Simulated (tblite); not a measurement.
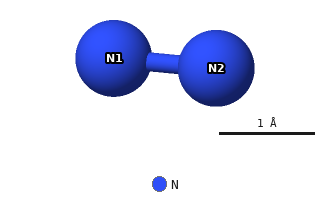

Fig. 1: The structure as given in the input (ball-and-stick view, seen at a tilt; atoms are numbered from 1 in the order of the input). Bond lengths as drawn: N–N 1.14 Å.

Run report: N2, geometry relaxation

The run: geometry relaxation of N2 (nitrogen molecule). Method and program: GFN2-xTB geometry optimisation, gas phase (tblite 0.8.0).

## Log
```
step      E/eV     max force
  0    -156.73901    5.161
  1    -155.65069   25.253
  2    -156.83023    2.030
  3    -156.84288    0.732
  4    -156.84467    0.040
  5    -156.84467    0.001
```

## Trajectory as extended XYZ (Å, eV, eV/Å), 6 frames, from step=0 to step=5
```
2
Properties=species:S:1:pos:R:3:forces:R:3 step=0 energy=-156.73901
N     0.5712   -0.0061   -0.0053   -5.1600   0.0670  -0.0800
N    -0.5657    0.0087   -0.0230    5.1600  -0.0670   0.0800
2
Properties=species:S:1:pos:R:3:forces:R:3 step=1 energy=-155.65069
N     0.4975   -0.0052   -0.0064   25.2480  -0.3280   0.3940
N    -0.4920    0.0077   -0.0219  -25.2480   0.3280  -0.3940
2
Properties=species:S:1:pos:R:3:forces:R:3 step=2 energy=-156.83023
N     0.5587   -0.0060   -0.0055   -2.0300   0.0260  -0.0320
N    -0.5532    0.0085   -0.0228    2.0300  -0.0260   0.0320
2
Properties=species:S:1:pos:R:3:forces:R:3 step=3 energy=-156.84288
N     0.5542   -0.0059   -0.0055   -0.7320   0.0100  -0.0110
N    -0.5487    0.0084   -0.0227    0.7320  -0.0100   0.0110
2
Properties=species:S:1:pos:R:3:forces:R:3 step=4 energy=-156.84467
N     0.5516   -0.0059   -0.0056    0.0400  -0.0010   0.0010
N    -0.5461    0.0084   -0.0227   -0.0400   0.0010  -0.0010
2
Properties=species:S:1:pos:R:3:forces:R:3 step=5 energy=-156.84467
N     0.5518   -0.0059   -0.0056   -0.0010   0.0000   0.0000
N    -0.5462    0.0084   -0.0227    0.0010   0.0000   0.0000
```

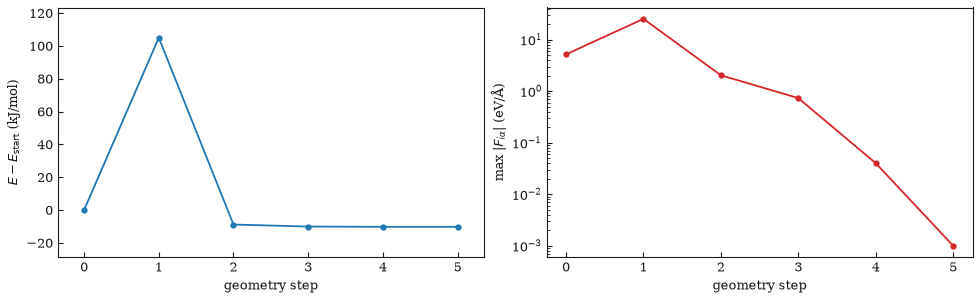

Fig. 2: Progress of the relaxation, step by step (steps are counted from 0).

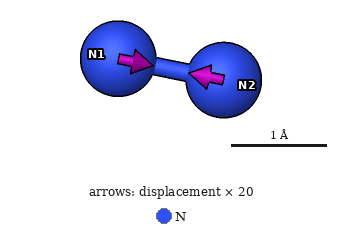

Fig. 3: The starting structure with the displacements as pink arrows, magnified 20 times (ball-and-stick view, seen at an oblique angle). The two geometries are laid on each other by the best rigid fit. The energy falls by 10.2 kJ/mol in 5 geometry steps. Largest force component: 5.2 eV/Å at the start, 0.001 eV/Å at the end. The largest moves after the best rigid fit, 0.019 Å, are those of N1 and N2. Distances before and after: N1–N2 1.137 → 1.098 Å. (Atoms are counted from 1 in the order of the input.)

This output came from the following input.

## The input
```
{"job": {"kind": "relax", "xc": "GFN2-xTB", "basis": "xTB"}, "charge": 0, "multiplicity": 1}
N      0.571200    -0.006100    -0.005300
N     -0.565700     0.008700    -0.023000
```

The first line tells a small driver script what to run in tblite; the rest is the geometry in Å.

Launched with:
```bash
OMP_NUM_THREADS=1 python <driver script> task.json out
```

## Key numbers

```csv
quantity,value
outcome,converged
total energy,−156.8447 eV
hardware,"1 CPU thread, shared host"
peak memory,0.19 GiB
```

Cost: the GFN2-xTB geometry optimisation behind this (2 atoms in its input) needed 0.02 s of wall time on one thread of Arm Neoverse V1. The machine was shared, so the time is rough.
